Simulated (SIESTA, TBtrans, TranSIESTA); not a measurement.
**5 layers of Pt in Cu(100), on the host's in-plane sites (relaxed at zero bias, lead layers held): electron transport**

A study of how the conductance of 5 layers of Pt in Cu(100), on the host's in-plane sites (relaxed at zero bias, lead layers held) changes with the level of theory. The current runs along the third cell vector; the first and last atoms are layers of the leads.

Method: PBE, numerical atomic orbitals (DZP), PseudoDojo norm-conserving files converted to PSML; other levels are named step by step, in the first sound run; inputs show where later runs differ, in SIESTA 5.4.2, TranSIESTA 5.4.2 and TBtrans 5.4.2.

In doubt: a PseudoDojo file used here is known to give poor structures and forces, which bears on pressures, cells, forces and phonons.

## 1. Starting point

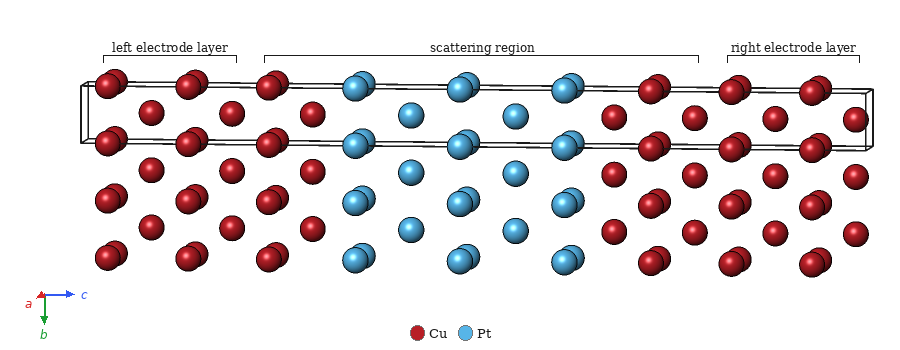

The starting structure, seen from the side, with the c axis across the page (copper red, platinum blue). 1×3×1 cells are drawn. Some periodic images of atoms are drawn too.

The cell holds 18 atoms: 13 Cu and 5 Pt. Its edges and angles: a = 2.574 Å, b = 2.574 Å, c = 35.466 Å, α = 90.0°, β = 90.0°, γ = 90.0°. Regions: left electrode layer, 4 atoms (4 Cu); scattering region, 10 atoms (5 Cu and 5 Pt); right electrode layer, 4 atoms (4 Cu). The structure's axis is c.

## 2. Relaxation with the leads held

Contact distances set the coupling to the leads, so they are relaxed before any transport step; the lead layers are held so that they stay copies of the electrode cell.

Contents of RELAX.fdf:

```
SystemLabel RELAX
NumberOfAtoms 18
NumberOfSpecies 2
%block ChemicalSpeciesLabel
  1 29 Cu
  2 78 Pt
%endblock ChemicalSpeciesLabel
LatticeConstant 1.0 Ang
%block LatticeVectors
  2.573869 0.000000 0.000000
  0.000000 2.573869 0.000000
  0.000000 0.000000 35.466163
%endblock LatticeVectors
AtomicCoordinatesFormat Ang
%block AtomicCoordinatesAndAtomicSpecies
  0.000000 0.000000 0.910000 1
  1.286934 1.286934 2.730000 1
  0.000000 0.000000 4.550000 1
  1.286934 1.286934 6.370000 1
  0.000000 0.000000 8.190000 1
  1.286934 1.286934 10.010000 1
  0.000000 0.000000 12.100616 2
  1.286934 1.286934 14.461849 2
  0.000000 0.000000 16.823081 2
  1.286934 1.286934 19.184314 2
  0.000000 0.000000 21.545546 2
  1.286934 1.286934 23.636163 1
  0.000000 0.000000 25.456163 1
  1.286934 1.286934 27.276163 1
  0.000000 0.000000 29.096163 1
  1.286934 1.286934 30.916163 1
  0.000000 0.000000 32.736163 1
  1.286934 1.286934 34.556163 1
%endblock AtomicCoordinatesAndAtomicSpecies
XC.Functional GGA
XC.Authors PBE
PAO.BasisSize DZP
PAO.EnergyShift 0.01 Ry
PAO.SplitNorm 0.15
Mesh.Cutoff 250 Ry
ElectronicTemperature 800 K
Spin non-polarized
MaxSCFIterations 70
SCF.MustConverge true
SCF.DM.Tolerance 0.001
SCF.H.Tolerance 0.01 eV
SCF.Mixer.Method Pulay
SCF.Mixer.Weight 0.05
SCF.Mixer.History 10
WriteMullikenPop 1
%block kgrid.MonkhorstPack
  6 0 0 0.0
  0 6 0 0.0
  0 0 2 0.0
%endblock kgrid.MonkhorstPack
Diag.ParallelOverK true
MD.TypeOfRun Broyden
MD.Steps 16
MD.MaxForceTol 0.08 eV/Ang
MD.MaxDispl 0.15 Ang
Geometry.Must.Converge false
WriteForces true
WriteMDXmol true
%block Geometry.Constraints
  atom [1 -- 4]
  atom [15 -- 18]
%endblock Geometry.Constraints
```

Command:

```sh
> OMP_NUM_THREADS=1 mpirun -n 4 siesta RELAX.fdf > relax.out
```

Log:

```text
[set-up: chosen lines alone; mixer, timer, moment and ruler lines and repeats of a warning are left out throughout]
                           *  WELCOME TO SIESTA  *
reinit: Reading from file RELAX.fdf
reinit: System Label: RELAX
Semicore shell(s) with  8 electrons included in the valence for Cu
Semicore shell(s) with  8 electrons included in the valence for Pt
%block PAO.Basis                 # Define Basis set
# WARNING: This information might be incomplete!
Cu                    5                    # Species label, number of l-shells
 n=3   0   1                         # n, l, Nzeta
   2.152
   1.000
 n=4   0   2                         # n, l, Nzeta
   6.292      4.520
   1.000      1.000
 n=3   1   1                         # n, l, Nzeta
   2.384
   1.000
 n=4   1   1                         # n, l, Nzeta
   6.292
   1.000
 n=3   2   2                         # n, l, Nzeta
   4.057      2.474
   1.000      1.000
Pt                    5                    # Species label, number of l-shells
 n=5   0   1                         # n, l, Nzeta
   2.496
   1.000
 n=6   0   2                         # n, l, Nzeta
   6.393      4.658
   1.000      1.000
 n=5   1   1                         # n, l, Nzeta
   2.949
   1.000
 n=6   1   1                         # n, l, Nzeta
   6.393
   1.000
 n=5   2   2                         # n, l, Nzeta
   4.859      3.270
   1.000      1.000
%endblock PAO.Basis
siesta: System type = bulk
initatomlists: Number of atoms, orbitals, and projectors:     18   342   394
redata: Spin configuration                          = none
redata: Mesh Cutoff                                 =   250.0000 Ry
redata: Max. number of SCF Iter                     =       70
Total number of electrons:   337.000000
siesta: k-grid: Number of k-points = 46
  [ 1 -- 4 ]
  [ 15 -- 18 ]
                        Begin Broyden opt. move =      0
Attempting to read DM from file... Failed...
InitMesh: MESH = 30 x 30 x 360 = 324000
InitMesh: Mesh cutoff (required, used) =   250.000   284.760 Ry
[...]
iscf     Eharris(eV)        E_KS(eV)     FreeEng(eV)     dDmax    Ef(eV) dHmax(eV)
   scf:    1   -77050.820902   -82243.918022   -82244.385764  2.146849  3.319428501.007268
   scf:    2   411982.655178    68851.938743    68851.748593 30.568743  6.952089**********
   scf:    3  -106931.949945   -83117.073176   -83117.310708 30.973649  2.195575482.517168
   scf:    4   -84533.203786   -84651.361267   -84651.715731  1.078114  1.673364 70.693362
   scf:    5   -82638.093016   -84099.083141   -84099.351528  0.415659  0.881680269.682859
   scf:    6   -84858.349189   -84720.320087   -84720.547220  0.287344  0.733008 78.954098
   scf:    7   -84391.046277   -84667.989322   -84668.265828  0.206295  0.609810121.748013
   scf:    8   -76601.740086   -82349.059418   -82349.360766  0.526778  0.208991556.579393
   scf:    9   -84132.539961   -83308.865442   -83309.154392  0.127753 -0.202050415.957294
   scf:   10   -84894.572226   -84220.491879   -84220.606799  0.271643 -0.863117250.039768
   scf:   11   -83634.208711   -83946.815023   -83947.010574  0.138912 -0.883983309.401785
   scf:   12   -85071.502715   -84641.071391   -84641.234031  0.238972 -1.186969135.671018
[... 340 or more further cycles, with the geometry moves between them ...]
   scf:    5   -84860.832324   -84798.914831   -84799.080977  0.085945 -1.395003 49.518427
   scf:    6   -84802.421991   -84817.817931   -84818.009574  0.068490 -1.329349 14.326750
   scf:    7   -84805.861703   -84816.533501   -84816.717661  0.036236 -1.361084 18.992612
   scf:    8   -84820.572089   -84819.122695   -84819.311733  0.012697 -1.348906  7.336854
   scf:    9   -84819.514601   -84819.335480   -84819.524969  0.002295 -1.347056  5.429701
   scf:   10   -84819.655352   -84819.567223   -84819.757915  0.004047 -1.342032  1.338060
   scf:   11   -84819.330771   -84819.472138   -84819.662443  0.002193 -1.344122  3.601396
   scf:   12   -84819.531167   -84819.577668   -84819.769032  0.004322 -1.339535  0.625701
   scf:   13   -84819.582394   -84819.580698   -84819.772007  0.000610 -1.339543  0.240724
   scf:   14   -84819.581162   -84819.580945   -84819.772228  0.000118 -1.339510  0.185622
   scf:   15   -84819.579564   -84819.580951   -84819.772146  0.000670 -1.339363  0.209008
   scf:   16   -84819.581274   -84819.581305   -84819.772543  0.000192 -1.339174  0.006408
SCF Convergence by DM+H criterion
max |DM_out - DM_in|         :     0.0001924423
max |H_out - H_in|      (eV) :     0.0064077411
SCF cycle converged after 16 iterations
[...]
siesta: E_KS(eV) =           -84819.5813
[...]
Max    0.057431    constrained
[...]
outcoor: Relaxed atomic coordinates (Ang):
[...]
siesta: Final energy (eV):
siesta:  Band Struct. =  -12011.900055
siesta:       Kinetic =   35829.345437
siesta:       Hartree =   35330.099770
siesta:         Edftu =       0.000000
siesta:       Eso     =       0.000000
siesta:    Ext. field =       0.000000
siesta:         Exch. =  -10868.823259
siesta:         Corr. =    -611.821956
siesta:     Bulk bias =       0.000000
siesta:   Exch.-corr. =  -11480.645215
siesta:  Ion-electron = -107653.909620
siesta:       Ion-ion =  -36844.471677
siesta:       Ekinion =       0.000000
siesta: D3 dispersion =       0.000000
siesta:         Total =  -84819.581305
siesta:         Fermi =      -1.339174
siesta: Atomic forces (eV/Ang):
siesta:      1   -0.000001   -0.000001    0.010202
siesta:      2    0.000000    0.000000   -0.019443
siesta:      3   -0.000001   -0.000001   -0.029837
siesta:      4    0.000001    0.000002    0.369914
siesta:      5    0.000042    0.000007   -0.041431
siesta:      6   -0.000001    0.000001    0.001563
siesta:      7   -0.000001   -0.000001    0.017583
siesta:      8    0.000011    0.000010   -0.023317
siesta:      9   -0.000002   -0.000002   -0.012187
siesta:     10    0.000000   -0.000000    0.009703
siesta:     11    0.000000    0.000000   -0.037666
siesta:     12   -0.000001   -0.000000   -0.022766
siesta:     13   -0.000001    0.000000   -0.057431
siesta:     14   -0.000000   -0.000001   -0.015380
siesta:     15   -0.000000   -0.000000   -0.181838
siesta:     16    0.000001    0.000001    0.026246
siesta:     17   -0.000001   -0.000001    0.005869
siesta:     18    0.000002    0.000002   -0.003472
siesta: ----------------------------------------
siesta:    Tot    0.000049    0.000016   -0.003687
[...]
WARNING: BASIS_ENTHALPY and BASIS_HARRIS_ENTHALPY files are deprecated. They will be removed in future releases.
[...]
Mulliken Atomic Populations:
Atom #   charge [q] valence [e]  Species
     1    -0.000320   19.000320  Cu
     2    -0.000856   19.000856  Cu
     3    -0.025254   19.025254  Cu
     4     0.008575   18.991425  Cu
     5     0.022196   18.977804  Cu
     6    -0.062270   19.062270  Cu
     7     0.061833   17.938167  Pt
     8    -0.002934   18.002934  Pt
     9    -0.001416   18.001416  Pt
    10    -0.002690   18.002690  Pt
    11     0.064323   17.935677  Pt
    12    -0.057459   19.057459  Cu
    13     0.001115   18.998885  Cu
    14     0.010242   18.989758  Cu
    15    -0.001808   19.001808  Cu
    16    -0.012654   19.012654  Cu
    17    -0.000110   19.000110  Cu
    18    -0.000513   19.000513  Cu
--------------------
 Total    -0.000000
[...]
Job completed
Job completed
```

Wall time 16 min (4 MPI ranks of Arm Neoverse V1, shared host); peak memory 0.98 GiB.

Relaxation path:

```
step  energy less that of the first step (eV)
   1                                   0.0000
   2                                  -0.0186
   3                                  -0.1363
   4                                  -0.1131
   5                                  -0.1766
   6                                  -0.2836
   7                                  -0.2748
   8                                  -0.2676
   9                                  -0.2794
  10                                  -0.3231
  11                                  -0.3097
  12                                  -0.3382
  13                                  -0.3416
  14                                  -0.3413
```

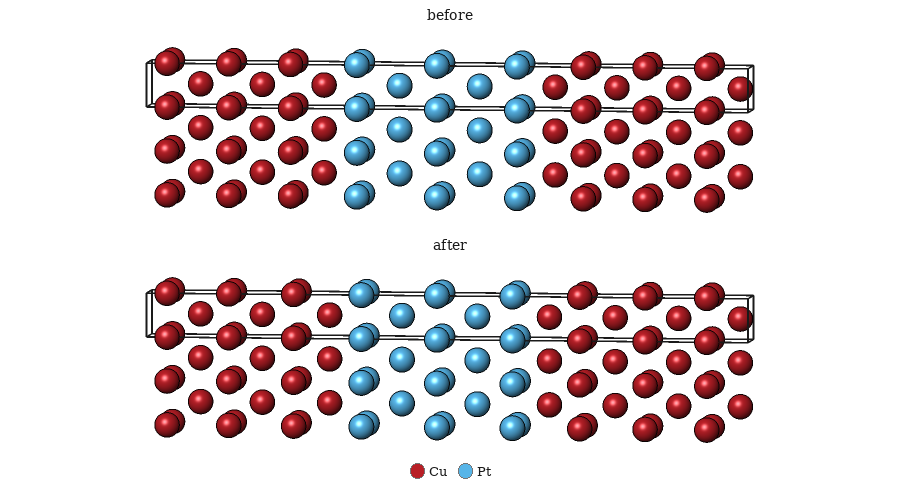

The structure before and after the relaxation, drawn at the same scale.

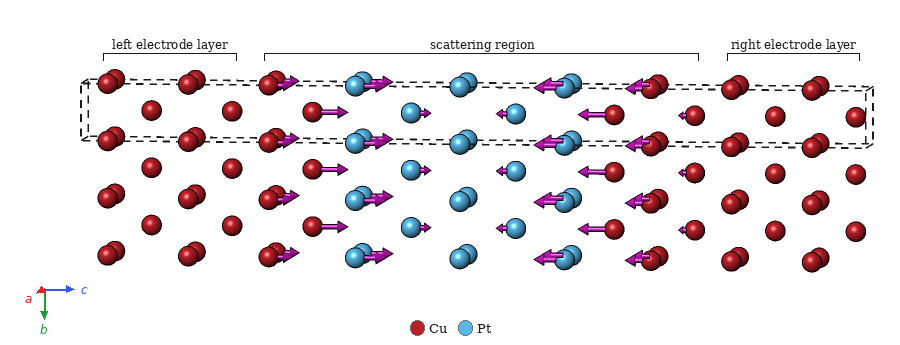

Displacements in the relaxation, exaggerated; the longest in the cell stands for 0.34 Å. 1×3×1 cells are drawn. Some periodic images of atoms are drawn too.

The atoms that moved most (Å):

```
atom     dx     dy      dz  length
Cu12  0.000  0.000  -0.336   0.336
 Cu6  0.000  0.000   0.325   0.325
Pt11  0.000  0.000  -0.269   0.269
 Pt7  0.000  0.000   0.268   0.268
Cu13  0.000  0.000  -0.214   0.214
 Cu5  0.000  0.000   0.184   0.184
 Pt8  0.000  0.000   0.141   0.141
Pt10  0.000  0.000  -0.139   0.139
```

Final coordinates:

```xyz
18
Lattice="2.5739 0.0000 0.0000 0.0000 2.5739 0.0000 0.0000 0.0000 35.4662" Properties=species:S:1:pos:R:3 pbc="T T T"
Cu    0.0000    0.0000    0.9100
Cu    1.2869    1.2869    2.7300
Cu    0.0000    0.0000    4.5500
Cu    1.2869    1.2869    6.3700
Cu    0.0000    0.0000    8.3740
Cu    1.2869    1.2869   10.3353
Pt    0.0000    0.0000   12.3689
Pt    1.2869    1.2869   14.6027
Pt    0.0000    0.0000   16.8252
Pt    1.2869    1.2869   19.0458
Pt    0.0000    0.0000   21.2767
Cu    1.2869    1.2869   23.2997
Cu    0.0000    0.0000   25.2423
Cu    1.2869    1.2869   27.1755
Cu    0.0000    0.0000   29.0962
Cu    1.2869    1.2869   30.9162
Cu    0.0000    0.0000   32.7362
Cu    1.2869    1.2869   34.5562
```

Numbers from this step:

| Item | Value |
| --- | --- |
| free energy | -84819.7725 eV |
| Fermi energy | -1.339 eV |
| orbitals | 342 |
| largest force component on a free atom | 0.05743 eV/Å |
| geometry steps | 15 |

The path lists 14 of the run's 15 geometries; the energy of the last one is missing from the table. From the first geometry to the last the energy changes by -0.341 eV.

## 3. The electrode

This step: PBE, numerical atomic orbitals (DZP), PseudoDojo norm-conserving files converted to PSML; periodic bulk run (SIESTA 5.4.2).

System of this step: principal layer of the lead. Symmetry: Fm-3m, No. 225, cubic system. The conventional cell has a = 3.640 Å, b = 3.640 Å, c = 3.640 Å, α = 90.00°, β = 90.00°, γ = 90.00°. Nearest to Cu lie 12 Cu at 2.57 Å.

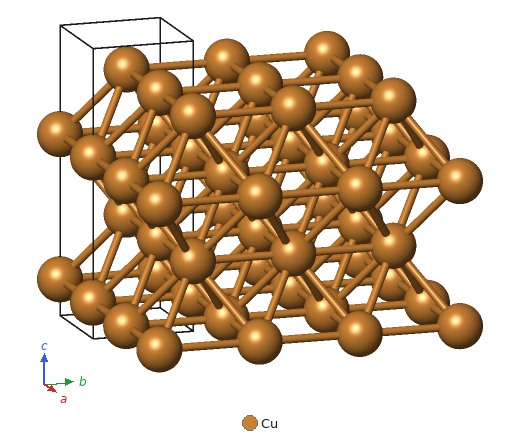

The cell of this step (copper orange). 3×3×1 cells are drawn. Some periodic images of atoms are drawn too.

First the electrode alone: a periodic run of one principal layer, saved for the self-energies. Its Fermi level is the reference for all that follows.

Contents of ELEC.fdf:

```
SystemLabel ELEC
NumberOfAtoms 4
NumberOfSpecies 2
%block ChemicalSpeciesLabel
  1 29 Cu
  2 78 Pt
%endblock ChemicalSpeciesLabel
LatticeConstant 1.0 Ang
%block LatticeVectors
  2.573869 0.000000 0.000000
  0.000000 2.573869 0.000000
  0.000000 0.000000 7.280000
%endblock LatticeVectors
AtomicCoordinatesFormat Ang
%block AtomicCoordinatesAndAtomicSpecies
  0.000000 0.000000 0.910000 1
  1.286934 1.286934 2.730000 1
  0.000000 0.000000 4.550000 1
  1.286934 1.286934 6.370000 1
%endblock AtomicCoordinatesAndAtomicSpecies
XC.Functional GGA
XC.Authors PBE
PAO.BasisSize DZP
PAO.EnergyShift 0.01 Ry
PAO.SplitNorm 0.15
Mesh.Cutoff 300 Ry
ElectronicTemperature 300 K
Spin non-polarized
MaxSCFIterations 200
SCF.MustConverge true
SCF.DM.Tolerance 0.0001
SCF.H.Tolerance 0.001 eV
SCF.Mixer.Method Pulay
SCF.Mixer.Weight 0.05
SCF.Mixer.History 10
WriteMullikenPop 1
%block kgrid.MonkhorstPack
  10 0 0 0.0
  0 10 0 0.0
  0 0 14 0.0
%endblock kgrid.MonkhorstPack
Diag.ParallelOverK true
TS.HS.Save true
TS.DE.Save true
```

Command:

```sh
> OMP_NUM_THREADS=1 mpirun -n 4 siesta ELEC.fdf > dzp.lead.out
```

Log:

```text
[set-up: chosen lines alone; mixer, timer, moment and ruler lines and repeats of a warning are left out throughout]
                           *  WELCOME TO SIESTA  *
reinit: Reading from file ELEC.fdf
reinit: System Label: ELEC
Semicore shell(s) with  8 electrons included in the valence for Cu
Semicore shell(s) with  8 electrons included in the valence for Pt
%block PAO.Basis                 # Define Basis set
# WARNING: This information might be incomplete!
Cu                    5                    # Species label, number of l-shells
 n=3   0   1                         # n, l, Nzeta
   2.152
   1.000
 n=4   0   2                         # n, l, Nzeta
   6.292      4.520
   1.000      1.000
 n=3   1   1                         # n, l, Nzeta
   2.384
   1.000
 n=4   1   1                         # n, l, Nzeta
   6.292
   1.000
 n=3   2   2                         # n, l, Nzeta
   4.057      2.474
   1.000      1.000
Pt                    5                    # Species label, number of l-shells
 n=5   0   1                         # n, l, Nzeta
   2.496
   1.000
 n=6   0   2                         # n, l, Nzeta
   6.393      4.658
   1.000      1.000
 n=5   1   1                         # n, l, Nzeta
   2.949
   1.000
 n=6   1   1                         # n, l, Nzeta
   6.393
   1.000
 n=5   2   2                         # n, l, Nzeta
   4.859      3.270
   1.000      1.000
%endblock PAO.Basis
siesta: System type = bulk
initatomlists: Number of atoms, orbitals, and projectors:      4    76    72
redata: Spin configuration                          = none
redata: Mesh Cutoff                                 =   300.0000 Ry
redata: Max. number of SCF Iter                     =      200
Total number of electrons:    76.000000
siesta: k-grid: Number of k-points = 760
Attempting to read DM from file... Failed...
InitMesh: MESH = 30 x 30 x 80 = 72000
InitMesh: Mesh cutoff (required, used) =   300.000   333.748 Ry
[...]
iscf     Eharris(eV)        E_KS(eV)     FreeEng(eV)     dDmax    Ef(eV) dHmax(eV)
   scf:    1   -20458.985975   -20577.881684   -20577.889031  1.854233  3.746215 26.729476
   scf:    2   -20609.999254   -20594.457319   -20594.463731  0.359554  2.907721 22.420619
   scf:    3   -20644.184791   -20633.299508   -20633.303288  1.246289 -0.864593  0.222899
   scf:    4   -20633.321980   -20633.315168   -20633.318667  0.021478 -0.843654  0.258541
   scf:    5   -20633.312623   -20633.315397   -20633.318453  0.063152 -1.021908  0.202466
   scf:    6   -20633.315835   -20633.317989   -20633.321315  0.023539 -1.014779  0.039898
   scf:    7   -20633.319214   -20633.318678   -20633.321918  0.012636 -1.051118  0.033907
mix: Pulay -- inversion failed, > SVD [rank/size] 4 / 6
   scf:    8   -20633.318842   -20633.318786   -20633.322004  0.001106 -1.045868  0.001051
   scf:    9   -20633.318790   -20633.318788   -20633.322004  0.000173 -1.046088  0.000132
   scf:   10   -20633.318788   -20633.318788   -20633.322004  0.000010 -1.046105  0.000150
SCF Convergence by DM+H criterion
max |DM_out - DM_in|         :     0.0000101166
max |H_out - H_in|      (eV) :     0.0001496521
SCF cycle converged after 10 iterations
[...]
siesta: E_KS(eV) =           -20633.3188
[...]
Max    0.000013    constrained
[...]
siesta: Final energy (eV):
siesta:  Band Struct. =   -2792.906650
siesta:       Kinetic =    9460.150707
siesta:       Hartree =    6201.591433
siesta:         Edftu =       0.000000
siesta:       Eso     =       0.000000
siesta:    Ext. field =       0.000000
siesta:         Exch. =   -2409.181671
siesta:         Corr. =    -127.742720
siesta:     Bulk bias =       0.000000
siesta:   Exch.-corr. =   -2536.924391
siesta:  Ion-electron =  -22032.935865
siesta:       Ion-ion =  -11725.200672
siesta:       Ekinion =       0.000000
siesta: D3 dispersion =       0.000000
siesta:         Total =  -20633.318788
siesta:         Fermi =      -1.046105
[...]
WARNING: BASIS_ENTHALPY and BASIS_HARRIS_ENTHALPY files are deprecated. They will be removed in future releases.
[...]
Mulliken Atomic Populations:
Atom #   charge [q] valence [e]  Species
     1    -0.000001   19.000001  Cu
     2     0.000001   18.999999  Cu
     3    -0.000001   19.000001  Cu
     4     0.000001   18.999999  Cu
--------------------
 Total     0.000000
[...]
Job completed
Job completed
```

Elapsed: 14 s, on 4 MPI ranks; peak memory 0.69 GiB.

This step gave:

* free energy: -20633.3220 eV
* Fermi energy: -1.046 eV
* orbitals: 76
* largest coupling past the next principal layer: 0 eV

SIESTA lists orbital radii in bohr. The longest on the lead's atoms, 6.29 bohr, is 3.33 Å, so two such orbitals overlap up to 6.66 Å; the nearest atoms of layers two apart are 9.28 Å apart. The projectors of the pseudopotentials let the Hamiltonian reach a little farther than the overlap.

The open system couples each principal layer to its neighbours alone. The stored Hamiltonian has no element past the next layer.

(Part 1 of 3 ends here.)

[Logs are printed without paths, hosts, clocks, repeated set-up lines and the standing remarks that a program may print on its own settings, such as how far it seeks lower states.]

[Hosts, paths, dates, database ids (printed as entryN), source tags and the programs' standing remarks are cut or masked in the printed files.]

[The hand estimate by Mott's formula is printed only where it lies within 25 % of the full integral.]
